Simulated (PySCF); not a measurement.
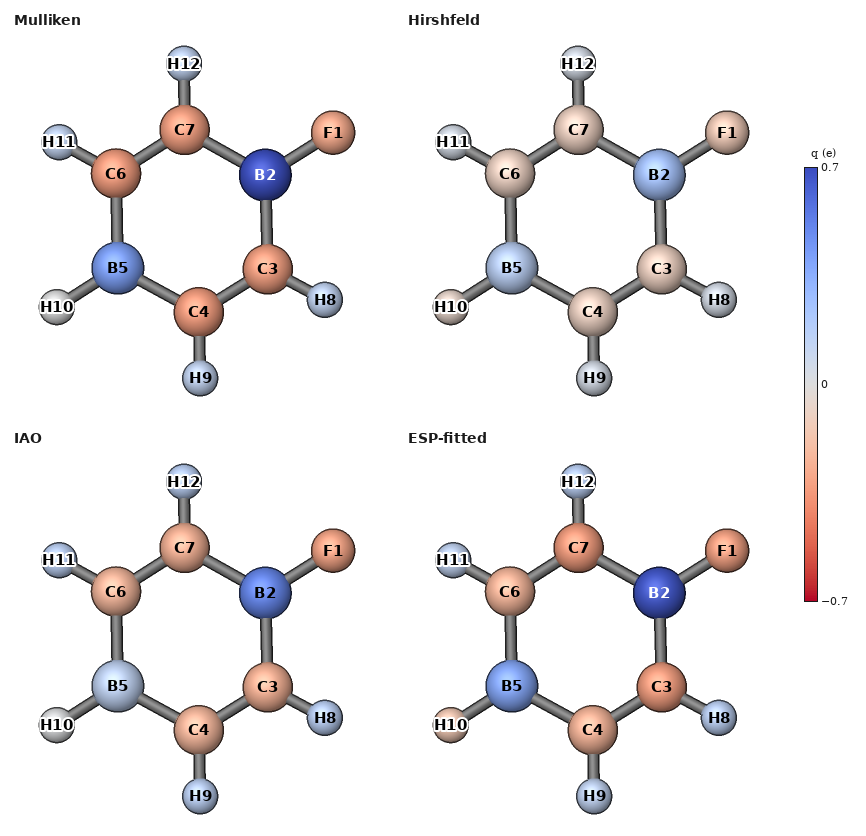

Atomic charges of one calculation by 4 schemes, on one colour scale. Computed geometry: PBE0-D3(BJ)/def2-SVP optimisation. No frequency run is at hand to confirm it as a minimum. Level of theory: PBE0/pcSseg-1 in benzene (IEF-PCM) (PySCF 2.14.0).

On which atom do the schemes disagree most?

On B2 (from 0.24 to 0.68 e).

List the charges (e), one line for each set of equivalent atoms.

```csv
atom,Mulliken,Hirshfeld,IAO,ESP-fitted
F1,−0.28,−0.14,−0.30,−0.32
B2,0.68,0.24,0.50,0.66
"C3, C7",−0.32,−0.10,−0.25,−0.32
"C4, C6",−0.33,−0.09,−0.23,−0.24
B5,0.40,0.16,0.14,0.37
"H8, H12",0.13,0.05,0.15,0.15
"H9, H11",0.12,0.05,0.15,0.13
H10,0.00,−0.07,0.01,−0.14
```

Timing: the PBE0/pcSseg-1 NMR shielding run behind this (12 atoms in its input) needed 11 s of wall time on one thread of Arm Neoverse V2, with a peak memory of 0.81 GiB. The host was shared with other jobs.
